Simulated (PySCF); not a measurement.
## Run report: Cs⁶⁺, atomic calculation

System: Cs⁶⁺, configuration 1s2 2s2 2p6 3s2 3p6 3d10 4s2 4p6 4d10 5s2 5p1, multiplicity 2.
Method: unrestricted LDA, jorge-DZP-DKH, spin-free X2C-1e, Gaussian nucleus (PySCF).

**Outcome**

```
      quantity                                                                 value
       outcome                                                             converged
  total energy                                                    −7768.2100 hartree
          ⟨S²⟩                                                                 0.750
          ⟨L²⟩                                                                  2.00
SCF iterations                                                                     5
      hardware  1 thread of Arm Neoverse V2, 23 GiB of memory available, shared host
```

**What is odd here**

One thing in this input was made odd on purpose: basis of the neutral atom used for a highly charged ion. The program ran to the end. Its numbers are those of this setting; this run alone doesn't show how far the oddity moves them. The driver held the occupations shell by shell, and empty p levels lie below the filled 5p.

**Input file**
```python
from pyscf import gto, scf, dft, mp, cc
import basis_set_exchange as bse
mol = gto.M(atom="Cs 0 0 0", charge=6, spin=1, symmetry="D2h",
            basis=gto.basis.parse(bse.get_basis("jorge-DZP-DKH", elements=["Cs"], fmt="nwchem", header=False)),
            nucmod="G")
mf = dft.UKS(mol, xc="LDA,VWN").sfx2c1e()
mf.irrep_nelec = {'Ag': (9, 9), 'B1g': (2, 2), 'B2g': (2, 2), 'B3g': (2, 2), 'B1u': (3, 3), 'B2u': (4, 3), 'B3u': (3, 3)}
mf.kernel()
```

The script is an equivalent of what the driver set up; the driver started from orbitals of its own, so the log can be shorter than this script's would be, and it computed the properties (radii, ⟨L²⟩, response) afterwards. It held the occupations shell by shell, which the script's counts by irreducible representation don't always enforce.

Launched within a batch (the task file carries these settings):
```bash
OMP_NUM_THREADS=1 python <driver script> TASK.json OUT
```

**Output (extracts)**
```
damping factor = 0
level_shift factor = 0
DIIS = <class 'pyscf.scf.diis.CDIIS'>
diis_start_cycle = 1
diis_space = 10
diis_damp = 0
SCF conv_tol = 1e-09
SCF conv_tol_grad = None
number electrons alpha = 25  beta = 24
XC functionals = LDA,VWN
    P. A. M. Dirac.,  Math. Proc. Cambridge Philos. Soc. 26, 376 (1930)
    F. Bloch.,  Z. Phys. 57, 545 (1929)
    S. H. Vosko, L. Wilk, and M. Nusair.,  Can. J. Phys. 58, 1200 (1980)
cycle= 1 E= -7768.20996550818  delta_E= -0.0133  |g|= 0.0493  |ddm|= 0.125
cycle= 2 E= -7768.21003885326  delta_E= -7.33e-05  |g|= 0.00829  |ddm|= 0.0124
cycle= 3 E= -7768.21004295232  delta_E= -4.1e-06  |g|= 0.00243  |ddm|= 0.00292
cycle= 4 E= -7768.21004321304  delta_E= -2.61e-07  |g|= 2.91e-05  |ddm|= 0.000493
cycle= 5 E= -7768.2100432131  delta_E= -5.55e-11  |g|= 3.78e-09  |ddm|= 9.2e-06
converged SCF energy = -7768.2100432131  <S^2> = 0.75000246  2S+1 = 2.0000025
```

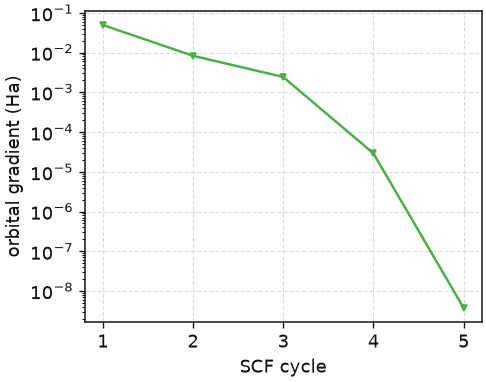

*Convergence: orbital gradient against the SCF cycle.*

The residual falls at every step. It goes from 0.049 to 3.8×10⁻⁹ in 5 steps.

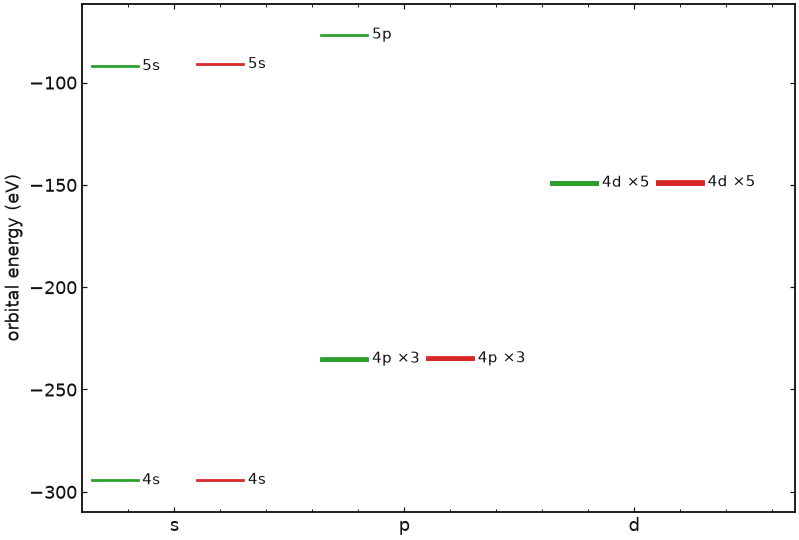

*Orbital energies of the mean field, from the top down to −294.5 eV, by angular momentum, α spin at the left of each column and β at the right; ×n counts the orbitals under one label. Empty levels that the record names by l alone aren't drawn.*

The highest filled orbital is 5p α at −76.7 eV, the lowest empty one p α at −77.2 eV.

The PySCF run behind this needed 0.25 s on one thread of Arm Neoverse V2. The machine was shared with other jobs, which can slow a run. Work shared with other runs, such as the integrals, isn't counted.
